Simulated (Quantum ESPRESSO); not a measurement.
# Band gap under strain: H-GeGe-H chair monolayer

Runs of an H-GeGe-H chair monolayer, by PBE in Quantum ESPRESSO; each point is a run of its own.

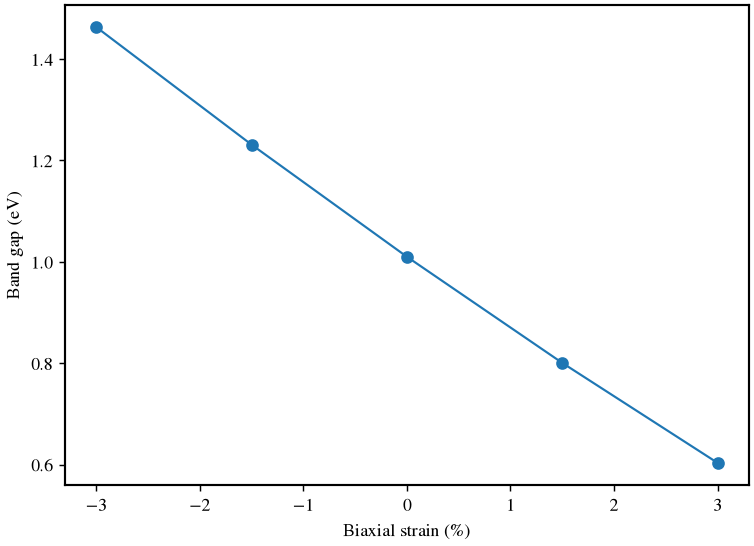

The gap is 1.01 eV in the starting cell, from which the strain counts, 1.46 eV at −3 % and 0.60 eV at +3 %. The gaps are taken between the mesh's k-points, so a finer mesh can make them a little smaller.

Unless a measurement is named, the values are calculated.

Run time: 1.9 min on 4 MPI ranks of Arm Neoverse V2, shared host (Quantum ESPRESSO, whole script of 5 runs, PBE, GeH, k-mesh 12×12×1, cutoff 40 Ry).

[This study's Quantum ESPRESSO runs used version 7.5.]
